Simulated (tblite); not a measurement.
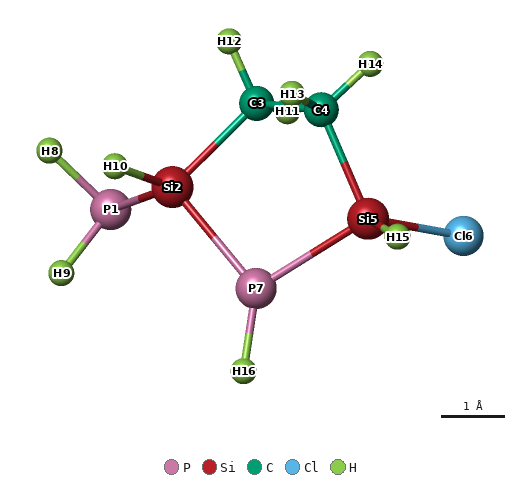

*The input geometry (ball-and-stick view, seen at a tilt; atoms are numbered from 1 in the order of the input).*

Run report: C$_{2}$H$_{9}$ClP$_{2}$Si$_{2}$, saddle-point search

System: C$_{2}$H$_{9}$ClP$_{2}$Si$_{2}$.
Method: GFN2-xTB saddle search (eigenvector following) and harmonic vibrations, gas phase (tblite 0.8.0).

Output
```
step      E/eV     max force
  0    -596.55877   0.0417
  1    -596.56006   0.0577
  2    -596.56005   0.0437
  3    -596.56019   0.0050
  4    -596.56015   0.0312
  5    -596.56021   0.0042
  6    -596.56021   0.0000
lowest wavenumbers (cm-1): -529.8 37.0 86.6 93.8 101.4 132.4
```

Trajectory as extended XYZ (Å, eV, eV/Å), 7 frames, from step=0 to step=6
```
16
Properties=species:S:1:pos:R:3:forces:R:3 step=0 energy=-596.55877
P     2.7845   -0.6534   -1.2913    0.0050   0.0040  -0.0040
Si    1.2450    0.0485    0.1808   -0.0290  -0.0160   0.0170
C    -0.1929   -1.2103    0.3004   -0.0020   0.0010  -0.0070
C    -1.4713   -0.5644    0.8292    0.0140  -0.0110  -0.0120
Si   -1.9744    1.0002   -0.1525    0.0060  -0.0100   0.0400
Cl   -3.0441    0.5477   -1.7928   -0.0110  -0.0070  -0.0130
P     0.0432    1.7230   -0.5717    0.0140  -0.0120  -0.0280
H     3.5247   -1.3323   -0.3409   -0.0020  -0.0010  -0.0010
H     3.5569    0.4852   -1.1670    0.0050   0.0030   0.0030
H     1.7769    0.3509    1.5247    0.0020   0.0120   0.0080
H    -0.3797   -1.6150   -0.6979    0.0020  -0.0100   0.0170
H     0.0820   -2.0536    0.9376   -0.0010   0.0210  -0.0170
H    -1.3197   -0.2806    1.8724   -0.0030   0.0030  -0.0270
H    -2.2823   -1.2958    0.8174    0.0060   0.0120  -0.0010
H    -2.7516    1.9380    0.6478   -0.0030   0.0210   0.0120
H     0.4029    2.9120   -1.0962   -0.0050  -0.0100   0.0130
16
Properties=species:S:1:pos:R:3:forces:R:3 step=1 energy=-596.56006
P     2.8126   -0.6271   -1.2794    0.0430   0.0160   0.0350
Si    1.2408    0.0549    0.1678    0.0010   0.0010   0.0020
C    -0.1884   -1.2123    0.2838   -0.0010   0.0000   0.0000
C    -1.4660   -0.5720    0.8199   -0.0010   0.0000  -0.0020
Si   -1.9792    1.0052   -0.1361   -0.0050   0.0060   0.0000
Cl   -3.1084    0.5782   -1.7456    0.0100   0.0030   0.0140
P     0.0326    1.7141   -0.6053   -0.0010   0.0190  -0.0130
H     3.5020   -1.3616   -0.3292   -0.0180   0.0200  -0.0280
H     3.6075    0.4881   -1.0809   -0.0260  -0.0360  -0.0050
H     1.7524    0.3759    1.5166   -0.0010   0.0000  -0.0030
H    -0.3764   -1.6170   -0.7137    0.0000  -0.0010   0.0020
H     0.0920   -2.0549    0.9185    0.0000   0.0020  -0.0020
H    -1.3119   -0.2986    1.8650   -0.0010   0.0000  -0.0050
H    -2.2769   -1.3030    0.8032    0.0010   0.0020   0.0000
H    -2.7188    1.9486    0.6965    0.0070  -0.0080  -0.0090
H     0.3862    2.8814   -1.1815   -0.0080  -0.0250   0.0130
16
Properties=species:S:1:pos:R:3:forces:R:3 step=2 energy=-596.56005
P     2.8180   -0.6379   -1.2685   -0.0350  -0.0080  -0.0250
Si    1.2397    0.0481    0.1696    0.0010  -0.0010  -0.0010
C    -0.1918   -1.2164    0.2815    0.0000   0.0000   0.0000
C    -1.4684   -0.5742    0.8175   -0.0010   0.0010   0.0000
Si   -1.9763    1.0082   -0.1325   -0.0040   0.0020  -0.0020
Cl   -3.1147    0.5922   -1.7376    0.0050   0.0010   0.0070
P     0.0365    1.7084   -0.6086    0.0000   0.0080  -0.0030
H     3.5276   -1.3318   -0.3081    0.0130  -0.0170   0.0210
H     3.5874    0.4955   -1.1038    0.0190   0.0270   0.0040
H     1.7463    0.3715    1.5197    0.0000   0.0000  -0.0020
H    -0.3795   -1.6190   -0.7168    0.0000   0.0000   0.0010
H     0.0860   -2.0607    0.9149    0.0000   0.0000   0.0000
H    -1.3152   -0.3051    1.8638   -0.0010   0.0000  -0.0010
H    -2.2815   -1.3026    0.7968    0.0010   0.0010   0.0000
H    -2.7066    1.9539    0.7054    0.0040  -0.0050  -0.0050
H     0.3926    2.8698   -1.1932   -0.0030  -0.0090   0.0040
16
Properties=species:S:1:pos:R:3:forces:R:3 step=3 energy=-596.56019
P     2.8136   -0.6311   -1.2755   -0.0030   0.0000  -0.0040
Si    1.2403    0.0519    0.1690    0.0000   0.0000   0.0000
C    -0.1899   -1.2141    0.2836    0.0000   0.0000   0.0000
C    -1.4672   -0.5728    0.8189    0.0000   0.0000   0.0000
Si   -1.9774    1.0065   -0.1348    0.0000   0.0000   0.0000
Cl   -3.1079    0.5831   -1.7429   -0.0010   0.0000  -0.0010
P     0.0345    1.7122   -0.6053    0.0010   0.0010   0.0010
H     3.5121   -1.3490   -0.3226    0.0010  -0.0020   0.0020
H     3.5974    0.4913   -1.0914    0.0020   0.0020   0.0010
H     1.7505    0.3739    1.5178    0.0000   0.0000   0.0000
H    -0.3774   -1.6188   -0.7139    0.0000   0.0000   0.0000
H     0.0894   -2.0568    0.9185    0.0000   0.0000   0.0000
H    -1.3140   -0.3011    1.8644    0.0000   0.0000   0.0000
H    -2.2791   -1.3025    0.8001    0.0000   0.0000   0.0000
H    -2.7138    1.9509    0.6983    0.0000   0.0000   0.0000
H     0.3889    2.8765   -1.1840    0.0000   0.0000  -0.0010
16
Properties=species:S:1:pos:R:3:forces:R:3 step=4 energy=-596.56015
P     2.8136   -0.6202   -1.2802    0.0250   0.0050   0.0180
Si    1.2407    0.0601    0.1659    0.0010   0.0000   0.0010
C    -0.1856   -1.2101    0.2827    0.0000   0.0000   0.0010
C    -1.4643   -0.5725    0.8191   -0.0010   0.0000   0.0000
Si   -1.9803    1.0049   -0.1348   -0.0010   0.0020  -0.0010
Cl   -3.1124    0.5774   -1.7411    0.0030   0.0010   0.0040
P     0.0292    1.7162   -0.6083   -0.0010   0.0030  -0.0020
H     3.4876   -1.3772   -0.3379   -0.0110   0.0140  -0.0150
H     3.6202    0.4811   -1.0603   -0.0140  -0.0190  -0.0030
H     1.7514    0.3835    1.5144   -0.0010   0.0000  -0.0010
H    -0.3729   -1.6159   -0.7144    0.0000   0.0000   0.0000
H     0.0970   -2.0517    0.9177    0.0000   0.0000   0.0000
H    -1.3108   -0.2999    1.8643    0.0000   0.0000  -0.0010
H    -2.2740   -1.3047    0.8015    0.0000   0.0000   0.0000
H    -2.7184    1.9474    0.6994    0.0020  -0.0020  -0.0020
H     0.3792    2.8815   -1.1880   -0.0010  -0.0050   0.0020
16
Properties=species:S:1:pos:R:3:forces:R:3 step=5 energy=-596.56021
P     2.8145   -0.6267   -1.2767   -0.0030   0.0000  -0.0030
Si    1.2403    0.0547    0.1676    0.0000   0.0000   0.0000
C    -0.1884   -1.2129    0.2829    0.0000   0.0000   0.0000
C    -1.4662   -0.5729    0.8188    0.0000   0.0000   0.0000
Si   -1.9783    1.0061   -0.1344    0.0000   0.0000   0.0000
Cl   -3.1107    0.5821   -1.7410    0.0000   0.0000   0.0000
P     0.0326    1.7131   -0.6074    0.0000   0.0000   0.0000
H     3.5035   -1.3584   -0.3275    0.0020  -0.0020   0.0020
H     3.6058    0.4881   -1.0788    0.0020   0.0020   0.0010
H     1.7501    0.3774    1.5165    0.0000   0.0000   0.0000
H    -0.3760   -1.6178   -0.7144    0.0000   0.0000   0.0000
H     0.0920   -2.0553    0.9177    0.0000   0.0000   0.0000
H    -1.3128   -0.3011    1.8643    0.0000   0.0000   0.0000
H    -2.2774   -1.3034    0.8003    0.0000   0.0000   0.0000
H    -2.7143    1.9500    0.6997    0.0000   0.0000   0.0000
H     0.3854    2.8772   -1.1876    0.0000   0.0000   0.0000
16
Properties=species:S:1:pos:R:3:forces:R:3 step=6 energy=-596.56021
P     2.8148   -0.6247   -1.2774    0.0000   0.0000   0.0000
Si    1.2403    0.0555    0.1671    0.0000   0.0000   0.0000
C    -0.1880   -1.2125    0.2828    0.0000   0.0000   0.0000
C    -1.4658   -0.5728    0.8189    0.0000   0.0000   0.0000
Si   -1.9786    1.0059   -0.1344    0.0000   0.0000   0.0000
Cl   -3.1116    0.5815   -1.7405    0.0000   0.0000   0.0000
P     0.0319    1.7134   -0.6081    0.0000   0.0000   0.0000
H     3.5004   -1.3620   -0.3297    0.0000   0.0000   0.0000
H     3.6088    0.4873   -1.0739    0.0000   0.0000   0.0000
H     1.7500    0.3784    1.5159    0.0000   0.0000   0.0000
H    -0.3757   -1.6176   -0.7145    0.0000   0.0000   0.0000
H     0.0928   -2.0548    0.9176    0.0000   0.0000   0.0000
H    -1.3122   -0.3010    1.8643    0.0000   0.0000   0.0000
H    -2.2768   -1.3036    0.8006    0.0000   0.0000   0.0000
H    -2.7145    1.9497    0.7000    0.0000   0.0000   0.0000
H     0.3842    2.8774   -1.1887    0.0000   0.0000   0.0000
```

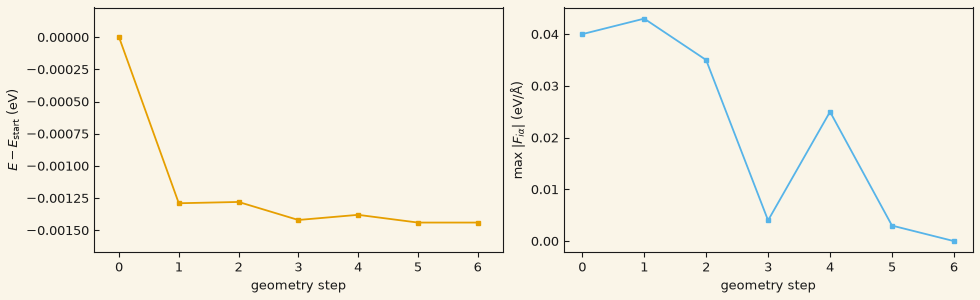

*Progress of the saddle-point search, step by step (steps are counted from 0).*

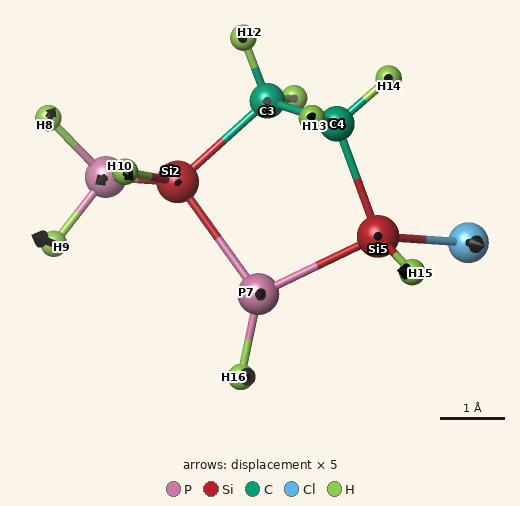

*The starting structure with the displacements as black arrows, magnified 5 times (ball-and-stick view, seen at a tilt). The two geometries are laid on each other by the best rigid fit.*

H9 moves most after the best rigid fit: 0.11 Å. By element the largest moves are H 0.11 Å, Cl 0.09 Å, P 0.04 Å, Si 0.02 Å, C 0.02 Å. Over 6 geometry steps the energy falls by 0.001 eV. The largest force component goes from 0.04 to under 0.0001 eV/Å. (Atoms are counted from 1 in the order of the input.)

This output came from the following input.

Input
```
{"job": {"xc": "GFN2-xTB", "basis": "xTB", "kind": "saddle"}, "charge": 0, "multiplicity": 1}
P      2.784477    -0.653363    -1.291299
Si     1.245005     0.048502     0.180797
C     -0.192927    -1.210343     0.300362
C     -1.471308    -0.564357     0.829245
Si    -1.974429     1.000209    -0.152509
Cl    -3.044071     0.547730    -1.792799
P      0.043229     1.722960    -0.571699
H      3.524703    -1.332330    -0.340883
H      3.556856     0.485171    -1.167019
H      1.776862     0.350863     1.524690
H     -0.379669    -1.614957    -0.697925
H      0.081964    -2.053624     0.937568
H     -1.319742    -0.280582     1.872448
H     -2.282274    -1.295835     0.817356
H     -2.751555     1.938001     0.647838
H      0.402878     2.911956    -1.096171
```

The first line tells a small driver script what to run in tblite; the rest is the geometry in Å.

Launched with:
```bash
OMP_NUM_THREADS=1 python <driver script> task.json out
```

Results in brief

```tsv
quantity	value
outcome	converged
total energy	−596.5602 eV
point group	C1
hardware	1 CPU thread, shared host
wall time	16 s
peak memory	0.19 GiB
```

Hardware: one thread of AMD EPYC. The machine was shared with other jobs.
